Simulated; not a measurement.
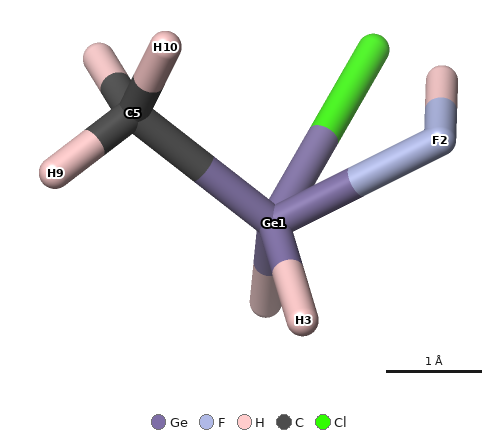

The structure as given in the input (stick view, seen at a tilt; atoms are numbered from 1 in the order of the input). Sticks mark near contacts. Bond lengths as drawn: Cl–Ge 2.60 Å, C–Ge 1.95 Å, C–H 1.10 to 1.11 Å, F–Ge 2.12 Å, F–H 1.07 Å and Ge–H 1.55 to 1.56 Å.

Molecular dynamics of CH$_{6}$ClFGe (part 1 of 3)

The run: molecular dynamics of CH$_{6}$ClFGe. Method and program: RKS PBE-D4/def2-SVP.

It belongs to a series of runs on one base structure; here: dynamics from the highest image of the converged band. Figures and captions count atoms from 1; the log counts them from 0 in places.

Input:
```yaml
crystal:
  periodic: [false, false, false]
  atoms:
    - { symbol: Ge, position_ang: [-0.467781, 0.409722, -0.504846] }
    - { symbol: F, position_ang: [1.509813, 1.035128, -0.956873] }
    - { symbol: H, position_ang: [-0.45886, 0.176922, -2.047915] }
    - { symbol: H, position_ang: [-1.672371, 1.339545, -0.208991] }
    - { symbol: C, position_ang: [-0.311043, -1.285837, 0.440679] }
    - { symbol: H, position_ang: [1.537331, 1.444703, 0.03314] }
    - { symbol: Cl, position_ang: [0.680998, 1.709084, 1.42597] }
    - { symbol: H, position_ang: [-0.52519, -1.150845, 1.515542] }
    - { symbol: H, position_ang: [-1.014505, -2.013589, -0.012935] }
    - { symbol: H, position_ang: [0.721509, -1.664836, 0.31623] }
basis:
  gaussian: { orbitals: def2-SVP }
hamiltonian:
  xc: pbe
  dispersion: d4
md:
  timestep: 0.5
  n_steps: 200
  ensemble: nve
  temperature: 100.0
  initial_velocities: maxwell_boltzmann
  seed: 2311
```

Hardware: 2 threads of Arm Neoverse V2, 24 GiB of memory available, shared host.

Command:
```bash
dft run input.yaml --threads 2 --pin off --max-ram 3072MiB --backend cpu --events-out ev --progress --plain --runs-dir out
```

Output:
```
Engine: dft, aarch64-unknown-linux-gnu
Functional definition: PBE
  parameter kappa = 0.804
  parameter beta = 0.06672455060314922
  exchange = pbe_x(kappa = kappa, mu = beta*pi^2/3)
  correlation = pbe_c(beta = beta)
1200 factors; their error is unknown
mean field evaluation 1: about -72853.3338 eV, gradient 6.0e1 eV
mean field evaluation 2: about -72839.7884 eV, gradient 9.4e1 eV
mean field evaluation 4: about -72860.8501 eV, gradient 9.1e0 eV
mean field evaluation 8: about -72861.0125 eV, gradient 1.4e-1 eV
mean field evaluation 16: about -72860.9458 eV, gradient 1.1e-4 eV
mean field -72860.94575722 eV, -2677.5903696548 hartree, gradient 2.5e-5 eV, S^2 0.000000; 0 other end points of the search recorded, 0 dependent functions left out
the calculation of the forces begins
reference -72860.94579152 eV, -2677.5903709154 hartree; 35, 35 occupied and 73, 73 virtual orbitals, 1200 factors
md step     0: t =     0.00 fs  T =   100.0 K  F+E_penalty+E_count = -72861.14114179 eV  E_kin = 0.103408 eV  conserved = -72861.03773379 eV  (27 SCF iters)
these checks for a lower state are left out or cut short: starts, cluster_reference, orbital_swaps, neighbouring_geometries, increment
1200 factors; their error is unknown
mean field -72860.94288549 eV, -2677.5902641210 hartree, gradient 1.4e-5 eV, S^2 0.000000; 0 other end points of the search recorded, 0 dependent functions left out
the calculation of the forces begins
reference -72860.94291980 eV, -2677.5902653818 hartree; 35, 35 occupied and 73, 73 virtual orbitals, 1200 factors
md step     1: t =     0.50 fs  T =    97.3 K  F+E_penalty+E_count = -72861.13829307 eV  E_kin = 0.100604 eV  conserved = -72861.03768861 eV  (29 SCF iters)
[... from here on the SCF iterations and repeated set-up lines of each step are left out, up to the last step ...]
md step     2: t =     1.00 fs  T =    90.1 K  F+E_penalty+E_count = -72861.13072056 eV  E_kin = 0.093167 eV  conserved = -72861.03755348 eV  (29 SCF iters)
md step     3: t =     1.50 fs  T =    80.5 K  F+E_penalty+E_count = -72861.12056724 eV  E_kin = 0.083197 eV  conserved = -72861.03736985 eV  (29 SCF iters)
md step     4: t =     2.00 fs  T =    71.1 K  F+E_penalty+E_count = -72861.11071454 eV  E_kin = 0.073513 eV  conserved = -72861.03720185 eV  (28 SCF iters)
md step     5: t =     2.50 fs  T =    64.5 K  F+E_penalty+E_count = -72861.10378626 eV  E_kin = 0.066675 eV  conserved = -72861.03711137 eV  (29 SCF iters)
md step     6: t =     3.00 fs  T =    62.0 K  F+E_penalty+E_count = -72861.10119392 eV  E_kin = 0.064063 eV  conserved = -72861.03713080 eV  (29 SCF iters)
md step     7: t =     3.50 fs  T =    63.2 K  F+E_penalty+E_count = -72861.10264015 eV  E_kin = 0.065393 eV  conserved = -72861.03724756 eV  (29 SCF iters)
md step     8: t =     4.00 fs  T =    66.6 K  F+E_penalty+E_count = -72861.10630956 eV  E_kin = 0.068898 eV  conserved = -72861.03741133 eV  (29 SCF iters)
md step     9: t =     4.50 fs  T =    69.7 K  F+E_penalty+E_count = -72861.10964034 eV  E_kin = 0.072082 eV  conserved = -72861.03755825 eV  (29 SCF iters)
md step    10: t =     5.00 fs  T =    70.3 K  F+E_penalty+E_count = -72861.11031264 eV  E_kin = 0.072675 eV  conserved = -72861.03763738 eV  (29 SCF iters)
md step    11: t =     5.50 fs  T =    67.1 K  F+E_penalty+E_count = -72861.10705364 eV  E_kin = 0.069428 eV  conserved = -72861.03762567 eV  (29 SCF iters)
md step    12: t =     6.00 fs  T =    60.4 K  F+E_penalty+E_count = -72861.10001569 eV  E_kin = 0.062486 eV  conserved = -72861.03752973 eV  (29 SCF iters)
md step    13: t =     6.50 fs  T =    51.5 K  F+E_penalty+E_count = -72861.09068044 eV  E_kin = 0.053299 eV  conserved = -72861.03738103 eV  (29 SCF iters)
md step    14: t =     7.00 fs  T =    42.7 K  F+E_penalty+E_count = -72861.08137206 eV  E_kin = 0.044147 eV  conserved = -72861.03722471 eV  (29 SCF iters)
md step    15: t =     7.50 fs  T =    36.2 K  F+E_penalty+E_count = -72861.07454138 eV  E_kin = 0.037433 eV  conserved = -72861.03710826 eV  (23 SCF iters)
md step    16: t =     8.00 fs  T =    33.8 K  F+E_penalty+E_count = -72861.07201512 eV  E_kin = 0.034947 eV  conserved = -72861.03706783 eV  (23 SCF iters)
md step    17: t =     8.50 fs  T =    36.1 K  F+E_penalty+E_count = -72861.07442647 eV  E_kin = 0.037310 eV  conserved = -72861.03711678 eV  (23 SCF iters)
md step    18: t =     9.00 fs  T =    42.3 K  F+E_penalty+E_count = -72861.08100582 eV  E_kin = 0.043765 eV  conserved = -72861.03724084 eV  (23 SCF iters)
md step    19: t =     9.50 fs  T =    50.7 K  F+E_penalty+E_count = -72861.08980583 eV  E_kin = 0.052403 eV  conserved = -72861.03740266 eV  (28 SCF iters)
md step    20: t =    10.00 fs  T =    58.7 K  F+E_penalty+E_count = -72861.09829110 eV  E_kin = 0.060738 eV  conserved = -72861.03755299 eV  (28 SCF iters)
md step    21: t =    10.50 fs  T =    64.3 K  F+E_penalty+E_count = -72861.10411296 eV  E_kin = 0.066467 eV  conserved = -72861.03764557 eV  (29 SCF iters)
md step    22: t =    11.00 fs  T =    65.9 K  F+E_penalty+E_count = -72861.10584060 eV  E_kin = 0.068191 eV  conserved = -72861.03764969 eV  (29 SCF iters)
md step    23: t =    11.50 fs  T =    63.7 K  F+E_penalty+E_count = -72861.10343867 eV  E_kin = 0.065878 eV  conserved = -72861.03756081 eV  (29 SCF iters)
md step    24: t =    12.00 fs  T =    58.9 K  F+E_penalty+E_count = -72861.09832626 eV  E_kin = 0.060920 eV  conserved = -72861.03740586 eV  (29 SCF iters)
md step    25: t =    12.50 fs  T =    53.9 K  F+E_penalty+E_count = -72861.09294039 eV  E_kin = 0.055701 eV  conserved = -72861.03723953 eV  (29 SCF iters)
md step    26: t =    13.00 fs  T =    51.0 K  F+E_penalty+E_count = -72861.08987931 eV  E_kin = 0.052753 eV  conserved = -72861.03712623 eV  (29 SCF iters)
md step    27: t =    13.50 fs  T =    52.0 K  F+E_penalty+E_count = -72861.09090496 eV  E_kin = 0.053791 eV  conserved = -72861.03711354 eV  (29 SCF iters)
md step    28: t =    14.00 fs  T =    57.1 K  F+E_penalty+E_count = -72861.09621514 eV  E_kin = 0.059006 eV  conserved = -72861.03720871 eV  (29 SCF iters)
md step    29: t =    14.50 fs  T =    64.7 K  F+E_penalty+E_count = -72861.10433041 eV  E_kin = 0.066955 eV  conserved = -72861.03737516 eV  (29 SCF iters)
md step    30: t =    15.00 fs  T =    72.6 K  F+E_penalty+E_count = -72861.11265326 eV  E_kin = 0.075103 eV  conserved = -72861.03755031 eV  (29 SCF iters)
md step    31: t =    15.50 fs  T =    78.1 K  F+E_penalty+E_count = -72861.11843374 eV  E_kin = 0.080761 eV  conserved = -72861.03767308 eV  (29 SCF iters)
md step    32: t =    16.00 fs  T =    79.3 K  F+E_penalty+E_count = -72861.11972212 eV  E_kin = 0.082016 eV  conserved = -72861.03770606 eV  (28 SCF iters)
md step    33: t =    16.50 fs  T =    75.7 K  F+E_penalty+E_count = -72861.11596668 eV  E_kin = 0.078323 eV  conserved = -72861.03764386 eV  (29 SCF iters)
md step    34: t =    17.00 fs  T =    68.3 K  F+E_penalty+E_count = -72861.10811562 eV  E_kin = 0.070606 eV  conserved = -72861.03750938 eV  (29 SCF iters)
md step    35: t =    17.50 fs  T =    58.9 K  F+E_penalty+E_count = -72861.09826541 eV  E_kin = 0.060921 eV  conserved = -72861.03734419 eV  (29 SCF iters)
md step    36: t =    18.00 fs  T =    50.1 K  F+E_penalty+E_count = -72861.08900410 eV  E_kin = 0.051807 eV  conserved = -72861.03719718 eV  (28 SCF iters)
md step    37: t =    18.50 fs  T =    44.0 K  F+E_penalty+E_count = -72861.08264385 eV  E_kin = 0.045534 eV  conserved = -72861.03711007 eV  (29 SCF iters)
md step    38: t =    19.00 fs  T =    42.0 K  F+E_penalty+E_count = -72861.08055959 eV  E_kin = 0.043454 eV  conserved = -72861.03710593 eV  (30 SCF iters)
md step    39: t =    19.50 fs  T =    44.1 K  F+E_penalty+E_count = -72861.08282047 eV  E_kin = 0.045637 eV  conserved = -72861.03718317 eV  (28 SCF iters)
md step    40: t =    20.00 fs  T =    49.2 K  F+E_penalty+E_count = -72861.08821661 eV  E_kin = 0.050901 eV  conserved = -72861.03731608 eV  (30 SCF iters)
md step    41: t =    20.50 fs  T =    55.3 K  F+E_penalty+E_count = -72861.09466484 eV  E_kin = 0.057202 eV  conserved = -72861.03746330 eV  (29 SCF iters)
md step    42: t =    21.00 fs  T =    60.2 K  F+E_penalty+E_count = -72861.09986326 eV  E_kin = 0.062284 eV  conserved = -72861.03757955 eV  (29 SCF iters)
md step    43: t =    21.50 fs  T =    62.3 K  F+E_penalty+E_count = -72861.10200953 eV  E_kin = 0.064382 eV  conserved = -72861.03762725 eV  (29 SCF iters)
md step    44: t =    22.00 fs  T =    60.7 K  F+E_penalty+E_count = -72861.10039311 eV  E_kin = 0.062806 eV  conserved = -72861.03758686 eV  (29 SCF iters)
md step    45: t =    22.50 fs  T =    56.3 K  F+E_penalty+E_count = -72861.09569276 eV  E_kin = 0.058227 eV  conserved = -72861.03746527 eV  (29 SCF iters)
md step    46: t =    23.00 fs  T =    50.8 K  F+E_penalty+E_count = -72861.08984945 eV  E_kin = 0.052550 eV  conserved = -72861.03729975 eV  (28 SCF iters)
md step    47: t =    23.50 fs  T =    46.7 K  F+E_penalty+E_count = -72861.08547356 eV  E_kin = 0.048325 eV  conserved = -72861.03714905 eV  (29 SCF iters)
md step    48: t =    24.00 fs  T =    46.3 K  F+E_penalty+E_count = -72861.08492260 eV  E_kin = 0.047849 eV  conserved = -72861.03707322 eV  (29 SCF iters)
md step    49: t =    24.50 fs  T =    50.5 K  F+E_penalty+E_count = -72861.08937584 eV  E_kin = 0.052270 eV  conserved = -72861.03710574 eV  (28 SCF iters)
md step    50: t =    25.00 fs  T =    59.1 K  F+E_penalty+E_count = -72861.09831934 eV  E_kin = 0.061082 eV  conserved = -72861.03723754 eV  (30 SCF iters)
md step    51: t =    25.50 fs  T =    69.9 K  F+E_penalty+E_count = -72861.10969510 eV  E_kin = 0.072276 eV  conserved = -72861.03741934 eV  (30 SCF iters)
md step    52: t =    26.00 fs  T =    80.3 K  F+E_penalty+E_count = -72861.12065726 eV  E_kin = 0.083072 eV  conserved = -72861.03758514 eV  (30 SCF iters)
md step    53: t =    26.50 fs  T =    87.9 K  F+E_penalty+E_count = -72861.12858690 eV  E_kin = 0.090906 eV  conserved = -72861.03768059 eV  (30 SCF iters)
md step    54: t =    27.00 fs  T =    91.2 K  F+E_penalty+E_count = -72861.13194768 eV  E_kin = 0.094268 eV  conserved = -72861.03767986 eV  (30 SCF iters)
md step    55: t =    27.50 fs  T =    90.0 K  F+E_penalty+E_count = -72861.13070611 eV  E_kin = 0.093117 eV  conserved = -72861.03758943 eV  (30 SCF iters)
md step    56: t =    28.00 fs  T =    85.9 K  F+E_penalty+E_count = -72861.12624382 eV  E_kin = 0.088802 eV  conserved = -72861.03744190 eV  (30 SCF iters)
md step    57: t =    28.50 fs  T =    80.8 K  F+E_penalty+E_count = -72861.12085067 eV  E_kin = 0.083566 eV  conserved = -72861.03728481 eV  (29 SCF iters)
md step    58: t =    29.00 fs  T =    77.2 K  F+E_penalty+E_count = -72861.11697660 eV  E_kin = 0.079810 eV  conserved = -72861.03716623 eV  (30 SCF iters)
md step    59: t =    29.50 fs  T =    76.7 K  F+E_penalty+E_count = -72861.11646731 eV  E_kin = 0.079344 eV  conserved = -72861.03712297 eV  (28 SCF iters)
md step    60: t =    30.00 fs  T =    80.1 K  F+E_penalty+E_count = -72861.11999857 eV  E_kin = 0.082832 eV  conserved = -72861.03716647 eV  (30 SCF iters)
md step    61: t =    30.50 fs  T =    86.7 K  F+E_penalty+E_count = -72861.12688687 eV  E_kin = 0.089604 eV  conserved = -72861.03728238 eV  (30 SCF iters)
md step    62: t =    31.00 fs  T =    94.7 K  F+E_penalty+E_count = -72861.13531549 eV  E_kin = 0.097881 eV  conserved = -72861.03743452 eV  (30 SCF iters)
md step    63: t =    31.50 fs  T =   101.9 K  F+E_penalty+E_count = -72861.14290060 eV  E_kin = 0.105324 eV  conserved = -72861.03757704 eV  (30 SCF iters)
md step    64: t =    32.00 fs  T =   106.1 K  F+E_penalty+E_count = -72861.14742087 eV  E_kin = 0.109755 eV  conserved = -72861.03766569 eV  (30 SCF iters)
md step    65: t =    32.50 fs  T =   106.2 K  F+E_penalty+E_count = -72861.14751716 eV  E_kin = 0.109848 eV  conserved = -72861.03766935 eV  (30 SCF iters)
md step    66: t =    33.00 fs  T =   102.1 K  F+E_penalty+E_count = -72861.14317850 eV  E_kin = 0.105599 eV  conserved = -72861.03757981 eV  (30 SCF iters)
md step    67: t =    33.50 fs  T =    95.2 K  F+E_penalty+E_count = -72861.13585882 eV  E_kin = 0.098441 eV  conserved = -72861.03741825 eV  (30 SCF iters)
md step    68: t =    34.00 fs  T =    87.9 K  F+E_penalty+E_count = -72861.12812513 eV  E_kin = 0.090890 eV  conserved = -72861.03723467 eV  (30 SCF iters)
md step    69: t =    34.50 fs  T =    82.9 K  F+E_penalty+E_count = -72861.12286165 eV  E_kin = 0.085767 eV  conserved = -72861.03709467 eV  (29 SCF iters)
md step    70: t =    35.00 fs  T =    82.4 K  F+E_penalty+E_count = -72861.12225340 eV  E_kin = 0.085201 eV  conserved = -72861.03705265 eV  (29 SCF iters)
md step    71: t =    35.50 fs  T =    86.9 K  F+E_penalty+E_count = -72861.12695180 eV  E_kin = 0.089826 eV  conserved = -72861.03712618 eV  (28 SCF iters)
md step    72: t =    36.00 fs  T =    95.3 K  F+E_penalty+E_count = -72861.13581083 eV  E_kin = 0.098525 eV  conserved = -72861.03728591 eV  (29 SCF iters)
md step    73: t =    36.50 fs  T =   105.3 K  F+E_penalty+E_count = -72861.14633706 eV  E_kin = 0.108868 eV  conserved = -72861.03746935 eV  (29 SCF iters)
md step    74: t =    37.00 fs  T =   114.1 K  F+E_penalty+E_count = -72861.15564749 eV  E_kin = 0.118037 eV  conserved = -72861.03761057 eV  (29 SCF iters)
md step    75: t =    37.50 fs  T =   119.8 K  F+E_penalty+E_count = -72861.16150550 eV  E_kin = 0.123842 eV  conserved = -72861.03766352 eV  (29 SCF iters)
md step    76: t =    38.00 fs  T =   121.3 K  F+E_penalty+E_count = -72861.16304456 eV  E_kin = 0.125428 eV  conserved = -72861.03761644 eV  (29 SCF iters)
md step    77: t =    38.50 fs  T =   119.4 K  F+E_penalty+E_count = -72861.16096557 eV  E_kin = 0.123475 eV  conserved = -72861.03749064 eV  (29 SCF iters)
md step    78: t =    39.00 fs  T =   115.9 K  F+E_penalty+E_count = -72861.15721329 eV  E_kin = 0.119883 eV  conserved = -72861.03733045 eV  (29 SCF iters)
md step    79: t =    39.50 fs  T =   113.2 K  F+E_penalty+E_count = -72861.15428443 eV  E_kin = 0.117096 eV  conserved = -72861.03718840 eV  (29 SCF iters)
md step    80: t =    40.00 fs  T =   113.4 K  F+E_penalty+E_count = -72861.15440216 eV  E_kin = 0.117293 eV  conserved = -72861.03710896 eV  (30 SCF iters)
md step    81: t =    40.50 fs  T =   117.7 K  F+E_penalty+E_count = -72861.15881490 eV  E_kin = 0.121700 eV  conserved = -72861.03711496 eV  (30 SCF iters)
md step    82: t =    41.00 fs  T =   125.9 K  F+E_penalty+E_count = -72861.16743099 eV  E_kin = 0.130228 eV  conserved = -72861.03720252 eV  (30 SCF iters)
md step    83: t =    41.50 fs  T =   136.9 K  F+E_penalty+E_count = -72861.17887895 eV  E_kin = 0.141536 eV  conserved = -72861.03734308 eV  (29 SCF iters)
md step    84: t =    42.00 fs  T =   148.4 K  F+E_penalty+E_count = -72861.19094836 eV  E_kin = 0.153453 eV  conserved = -72861.03749517 eV  (29 SCF iters)
md step    85: t =    42.50 fs  T =   158.2 K  F+E_penalty+E_count = -72861.20124986 eV  E_kin = 0.163635 eV  conserved = -72861.03761508 eV  (30 SCF iters)
md step    86: t =    43.00 fs  T =   164.6 K  F+E_penalty+E_count = -72861.20791194 eV  E_kin = 0.170245 eV  conserved = -72861.03766717 eV  (30 SCF iters)
md step    87: t =    43.50 fs  T =   166.8 K  F+E_penalty+E_count = -72861.21014566 eV  E_kin = 0.172513 eV  conserved = -72861.03763241 eV  (31 SCF iters)
md step    88: t =    44.00 fs  T =   165.4 K  F+E_penalty+E_count = -72861.20853792 eV  E_kin = 0.171022 eV  conserved = -72861.03751550 eV  (30 SCF iters)
md step    89: t =    44.50 fs  T =   162.1 K  F+E_penalty+E_count = -72861.20496098 eV  E_kin = 0.167612 eV  conserved = -72861.03734874 eV  (30 SCF iters)
md step    90: t =    45.00 fs  T =   159.4 K  F+E_penalty+E_count = -72861.20204999 eV  E_kin = 0.164863 eV  conserved = -72861.03718700 eV  (31 SCF iters)
md step    91: t =    45.50 fs  T =   159.8 K  F+E_penalty+E_count = -72861.20234125 eV  E_kin = 0.165251 eV  conserved = -72861.03708985 eV  (30 SCF iters)
md step    92: t =    46.00 fs  T =   164.6 K  F+E_penalty+E_count = -72861.20735091 eV  E_kin = 0.170255 eV  conserved = -72861.03709613 eV  (30 SCF iters)
```

Timing: the PBE-D4/def2-SVP dynamics run behind this (10 atoms in its input) needed 5.5 min of wall time on 2 threads of Arm Neoverse V2. The machine was shared, and the program was a development build.
